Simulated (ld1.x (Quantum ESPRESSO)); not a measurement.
Ld1.x (Quantum ESPRESSO) 7.5 input:

```
 &input
   title='Mn', zed=25., rel=1, dft='PZ', iswitch=3,
   config='[Ar] 3d5.5 4s1.5 4p0'
 /
 &inputp
   pseudotype=2, tm=.true., lloc=-2, rcloc=3.10,
   nlcc=.false.
 /
3
4S  1  0   1.50   0.00  2.40  2.40  0.0
4P  2  1   0.00   0.00  3.70  3.70  0.0
3D  3  2   5.50   0.00  1.65  1.65  0.0
 &test
   configts(1)='3d5.5 4s1.5 4p0'
 /
```

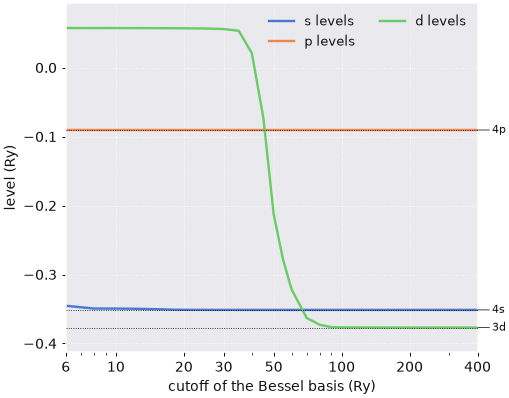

The pseudo-atom Hamiltonian at the reference potential is diagonalised in spherical Bessel functions (20 bohr box) up to the cutoff. Curves: the lowest levels of each channel that holds a bound state. Dotted lines: the all-electron valence levels.

**Is there a ghost state?**

No ghost state below the valence levels in the s, p, d, f channels. The curves of the valence states settle on the dotted lines.

**Read the all-electron valence levels.**

4s: -0.35 Ry; 4p: -0.09 Ry; 3d: -0.38 Ry.

**Which level is furthest from its value at the highest cutoff when the cutoff is lowest, 6 Ry?**

3d, by 0.43 Ry, against 0.01 Ry for 4s.

Timing: the calculation behind this took 1.3 s on one thread (processor not recorded).
